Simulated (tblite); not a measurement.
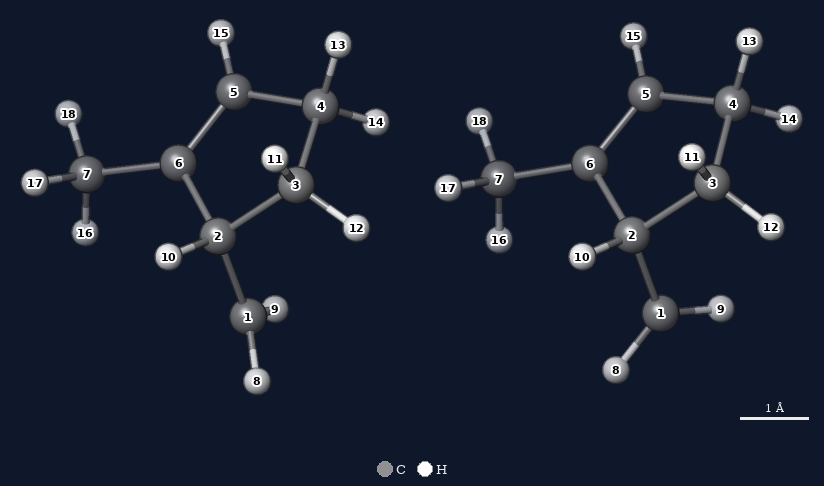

Two geometries of C$_{7}$H$_{11}$ (multiplicity 2), drawn at one scale. One is the start of a relaxation, the other its converged end. A ball-and-stick model, seen at a tilt.

Level of theory: tblite, GFN2-xTB geometry optimisation, gas phase. 

Which geometry has the lower energy?

The right one is the relaxed one. Over 101 geometry steps the energy falls by 10.3 kJ/mol. H8 moves most after the best rigid fit: 1.03 Å. By element the largest moves are H 1.03 Å, C 0.08 Å. Near-neighbour distances that change, for instance: C2–C6 1.510 → 1.531 Å, C2–C3 1.528 → 1.545 Å, C1–H8 1.090 → 1.073 Å, C3–H12 1.105 → 1.089 Å. Among the angles between lasting bonds that change: C1–C2–C6 112.0° → 108.6°, C3–C2–H10 109.4° → 112.0°, C4–C5–H15 123.7° → 121.5°. Groups turn about C1–C2 by about 55°.

Timing: the GFN2-xTB geometry optimisation behind this (18 atoms in its input) needed 0.58 s on one thread of Arm Neoverse V1, with a peak memory of 0.18 GiB. The host was shared, so the time is rough.
